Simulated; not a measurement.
```
Cu As
1.0
     4.40840    0.00000    0.00000
    -2.20420    3.81779    0.00000
     0.00000    0.00000    7.02017
Cu As
2 3
Direct
  0.00000 0.00000 0.17628
  0.00000 0.00000 0.82372
  0.33333 0.66667 0.00000
  0.66667 0.33333 0.00000
  0.00000 0.00000 0.50000
```

Space group P6/mmm; a structure generated by program, which may or may not match a known phase; computed without spin polarisation.

The calculation used an electronic-structure code, DFT PBE, scalar-relativistic, plane waves, PAW.

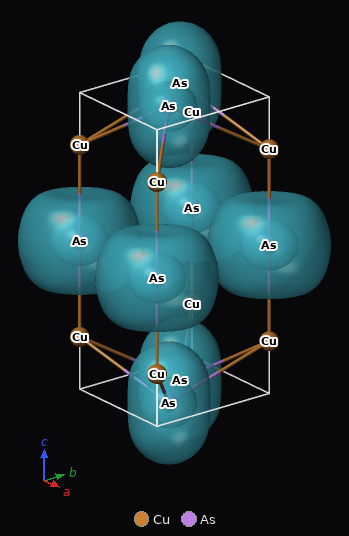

Cu$_{2}$As$_{3}$. Isosurface of the electron localisation function at 0.55 (cyan), seen slightly off an axis. Only the valence region is drawn (cores and ρ < 0.01 e/Å³ removed). Sticks mark near contacts.

Core electrons are frozen (PAW), and the valence fields are smoothed inside the atomic spheres.

Question: Where are the electrons localised?

Answer: The ELF exceeds this value in three regions wrapped around As (the valence shell of each), counted in one cell of 5 atoms. Regions shared between cells count once. Profiles from the grid: Cu–As (2.27 Å): the ELF is about 0.50 at the midpoint. As–As (2.55 Å): the ELF is about 0.45 at the midpoint.

Cost: the PBE cell relaxation behind this (5 atoms in its input) took 1.9 min of wall time on one thread of Intel Xeon Platinum 8488C (Sapphire Rapids), with a peak memory of 0.66 GiB. Launch command: `dft run input.yaml --threads 1 --pin off --max-ram 2560MiB --backend cpu --events-out ev --progress --plain --runs-dir out`. The host was shared, so the time is rough. The program was a development build.
